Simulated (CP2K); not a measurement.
# Benzothiophene: bond lengths and angles

Benzothiophene (C₈H₆S), its geometry optimised with PBE in CP2K. Hydrogen atoms carry no label.

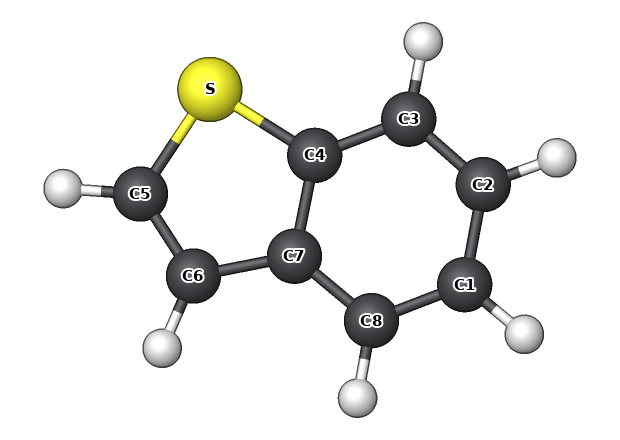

All atoms other than hydrogen lie in one plane, to within 0.01 Å. Among the bonds without hydrogen the shortest is a C–C bond with 1.367 Å, the longest a C–S bond with 1.741 Å. The six bonds of the carbon ring measure 1.390–1.424 Å, between a single bond (about 1.54 Å) and a double bond (about 1.34 Å), as usual in a benzene ring.

| bond | length (Å) |
| --- | --- |
| C1–C2 | 1.410 |
| C1–C8 | 1.390 |
| C2–C3 | 1.392 |
| C3–C4 | 1.402 |
| C4–S | 1.741 |
| C4–C7 | 1.424 |
| S–C5 | 1.735 |
| C5–C6 | 1.367 |
| C6–C7 | 1.436 |
| C7–C8 | 1.411 |

```
   angle  degrees
C2–C1–C8    120.8
C1–C2–C3    120.9
C2–C3–C4    118.3
 C3–C4–S    127.3
C3–C4–C7    121.7
 S–C4–C7    111.0
 C4–S–C5     91.5
 S–C5–C6    113.1
C5–C6–C7    112.6
C4–C7–C6    111.7
C4–C7–C8    118.7
C6–C7–C8    129.6
C1–C8–C7    119.6
```

Run time: 2.5 min on 2 threads of Arm Neoverse V1, shared host (CP2K, relaxation, PBE, C8H6S, 15 atoms, basis TZV2P-MOLOPT).
